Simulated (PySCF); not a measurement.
## Run report: CH7FSi2, geometry relaxation

The run: geometry relaxation of CH7FSi2. Method and program: PBE0-D3(BJ)/def2-SVP geometry optimisation, gas phase (PySCF 2.14.0).

It belongs to a series of runs on one base structure; here: H on Si replaced by CH2SiH3.

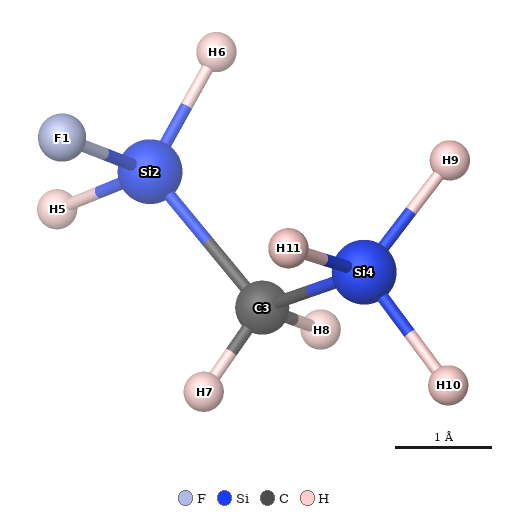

**Figure 1.** The input geometry (ball-and-stick view, seen at a tilt; atoms are numbered from 1 in the order of the input).

## Input file
```
{"job": {"xc": "PBE0", "basis": "def2-SVP", "d3": "d3bj", "grid": 1, "shake": 0.01, "kind": "geom"}, "charge": 0, "multiplicity": 1}
F      1.612170     1.677110    -0.122400
Si     1.596660     0.114680     0.177930
C     -0.024640    -0.608420    -0.509380
Si    -1.567640     0.188790     0.166920
H      2.785340    -0.376530    -0.523410
H      1.700560     0.032300     1.627370
H      0.007140    -0.511930    -1.587280
H     -0.010680    -1.670520    -0.298890
H     -1.660300     0.010160     1.642990
H     -2.753490    -0.487940    -0.435560
H     -1.647010     1.606470    -0.153960
```

The first line tells a small driver script what to run in PySCF; the rest is the geometry in Å.

Hardware: 1 CPU thread, shared host.

Launched with:
```bash
OMP_NUM_THREADS=1 python <driver script> task.json out
```

## The program's output
```
step   0  E = -720.51833122  max force = 0.030844
step   1  E = -720.52300120  max force = 0.007661
step   2  E = -720.52356434  max force = 0.001075
step   3  E = -720.52358358  max force = 0.000398
step   4  E = -720.52359175  max force = 0.000300
optimisation converged
```

## Trajectory as extended XYZ (Å, eV, eV/Å), 5 frames, from step=0 to step=4
```
11
Properties=species:S:1:pos:R:3:forces:R:3 step=0 energy=-19606.30245
F     1.6122    1.6771   -0.1224   -0.1582   1.5861  -0.3466
Si    1.5967    0.1147    0.1779   -0.7989  -0.7879  -0.5477
C    -0.0246   -0.6084   -0.5094    1.1529   0.7040   0.7930
Si   -1.5676    0.1888    0.1669   -0.4454  -0.7224   0.0906
H     2.7853   -0.3765   -0.5234    0.3646  -0.5117  -0.1269
H     1.7006    0.0323    1.6274    0.0228  -0.3877   0.6839
H     0.0071   -0.5119   -1.5873   -0.0149   0.1395  -0.7244
H    -0.0107   -1.6705   -0.2989   -0.1522  -0.7398   0.2199
H    -1.6603    0.0102    1.6430    0.0831   0.0219   0.1199
H    -2.7535   -0.4879   -0.4356   -0.1115  -0.0049  -0.0172
H    -1.6470    1.6065   -0.1540    0.0578   0.7030  -0.1445
11
Properties=species:S:1:pos:R:3:forces:R:3 step=1 energy=-19606.42952
F     1.6111    1.7121   -0.2205    0.0364  -0.3940   0.0819
Si    1.6373    0.1067    0.1053   -0.1015  -0.1115   0.0473
C     0.0798   -0.6952   -0.5381   -0.0398  -0.0080  -0.2150
Si   -1.5476    0.0015    0.1089    0.1048   0.1600   0.0430
H     2.8292   -0.5150   -0.5448    0.0164   0.1774  -0.0347
H     1.7276   -0.0972    1.5814    0.0259   0.1638  -0.0166
H     0.0893   -0.6219   -1.6422   -0.0368  -0.0126   0.0668
H     0.1196   -1.7761   -0.2974    0.0668   0.1164   0.0199
H    -1.5770   -0.1405    1.5963   -0.0444  -0.0117   0.0214
H    -2.7255   -0.7084   -0.4729    0.0097  -0.0409  -0.0179
H    -1.6421    1.4552   -0.2287   -0.0375  -0.0389   0.0038
11
Properties=species:S:1:pos:R:3:forces:R:3 step=2 energy=-19606.44485
F     1.6051    1.6798   -0.2157   -0.0075  -0.0467   0.0094
Si    1.6355    0.0822    0.1090    0.0086   0.0322   0.0084
C     0.0753   -0.6992   -0.5434    0.0238  -0.0092  -0.0553
Si   -1.5444    0.0096    0.1116    0.0238   0.0486   0.0328
H     2.8449   -0.4878   -0.5504    0.0012   0.0056  -0.0194
H     1.7434   -0.0766    1.5875   -0.0210   0.0027  -0.0001
H     0.0796   -0.6245   -1.6455   -0.0041   0.0047   0.0225
H     0.1171   -1.7766   -0.3014   -0.0155  -0.0019   0.0166
H    -1.5892   -0.1373    1.5996   -0.0083  -0.0038  -0.0071
H    -2.7148   -0.7087   -0.4777    0.0046  -0.0181  -0.0045
H    -1.6507    1.4604   -0.2263   -0.0056  -0.0142  -0.0033
11
Properties=species:S:1:pos:R:3:forces:R:3 step=3 energy=-19606.44537
F     1.6005    1.6778   -0.2134   -0.0024  -0.0018   0.0018
Si    1.6354    0.0809    0.1085    0.0140   0.0102   0.0061
C     0.0763   -0.6994   -0.5446    0.0191  -0.0142  -0.0205
Si   -1.5410    0.0119    0.1134    0.0001   0.0125   0.0068
H     2.8460   -0.4838   -0.5540   -0.0012   0.0041  -0.0046
H     1.7379   -0.0785    1.5871   -0.0063  -0.0039   0.0008
H     0.0788   -0.6248   -1.6460   -0.0050   0.0025   0.0023
H     0.1155   -1.7765   -0.3004   -0.0161   0.0000   0.0092
H    -1.5877   -0.1341    1.6010    0.0001  -0.0005  -0.0011
H    -2.7079   -0.7130   -0.4758    0.0002  -0.0065   0.0022
H    -1.6522    1.4607   -0.2284   -0.0024  -0.0023  -0.0030
11
Properties=species:S:1:pos:R:3:forces:R:3 step=4 energy=-19606.44559
F     1.5968    1.6784   -0.2094   -0.0008   0.0132  -0.0014
Si    1.6359    0.0811    0.1080   -0.0014  -0.0073   0.0022
C     0.0773   -0.7001   -0.5461    0.0154  -0.0046  -0.0002
Si   -1.5388    0.0129    0.1139   -0.0071  -0.0046  -0.0058
H     2.8478   -0.4781   -0.5568   -0.0004   0.0029   0.0013
H     1.7348   -0.0822    1.5865    0.0030  -0.0048  -0.0004
H     0.0772   -0.6261   -1.6473   -0.0014  -0.0008  -0.0036
H     0.1130   -1.7767   -0.2992   -0.0087   0.0017   0.0031
H    -1.5836   -0.1296    1.6018    0.0034   0.0025   0.0023
H    -2.7044   -0.7181   -0.4711   -0.0005   0.0001   0.0047
H    -1.6545    1.4599   -0.2330   -0.0015   0.0019  -0.0022
```

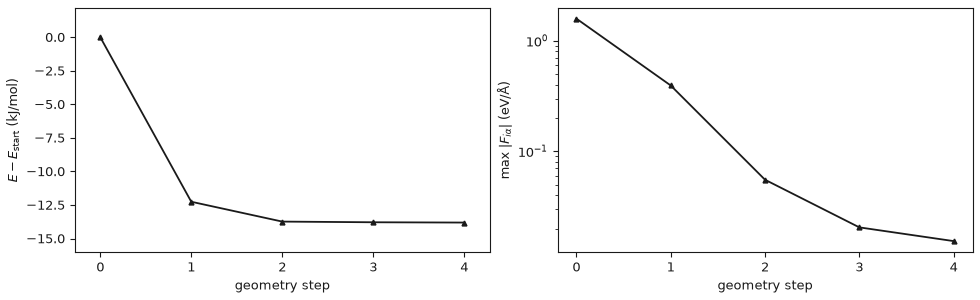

**Figure 2.** Progress of the relaxation, step by step (steps are counted from 0).

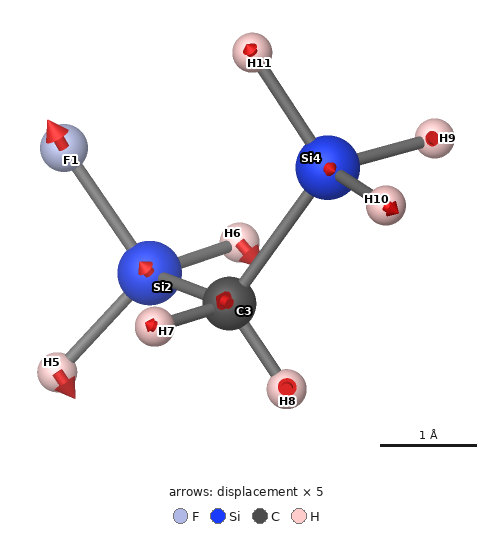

**Figure 3.** The starting structure with the displacements as red arrows, magnified 5 times (ball-and-stick view, seen at a tilt). The two geometries are laid on each other by the best rigid fit. The largest moves after the best rigid fit, 0.072 Å, are those of F1 and H6. By element the largest moves are F 0.072 Å, H 0.072 Å, C 0.043 Å, Si 0.036 Å. Among the contacts that change: Si2–C3 1.904 → 1.862 Å, F1–Si2 1.591 → 1.629 Å, Si2–H5 1.465 → 1.491 Å, C3–H8 1.083 → 1.105 Å. Among the angles that change: F1–Si2–H5 103.4° → 107.5°, F1–Si2–H6 104.1° → 107.6°, H5–Si2–H6 113.6° → 110.3°. After 4 geometry steps the energy has fallen by 13.8 kJ/mol. The largest force component goes from 1.6 to 0.015 eV/Å. (Atoms are counted from 1 in the order of the input.)

## Summary

```json
{"quantity": "outcome", "value": "converged"}
{"quantity": "total energy", "value": "−720.523592 hartree"}
{"quantity": "dipole moment", "value": "1.91 D"}
{"quantity": "point group", "value": "C1"}
{"quantity": "wall time", "value": "16 s"}
{"quantity": "peak memory", "value": "0.41 GiB"}
```

Hardware used: one thread of Arm Neoverse V2. The machine was shared with other jobs.
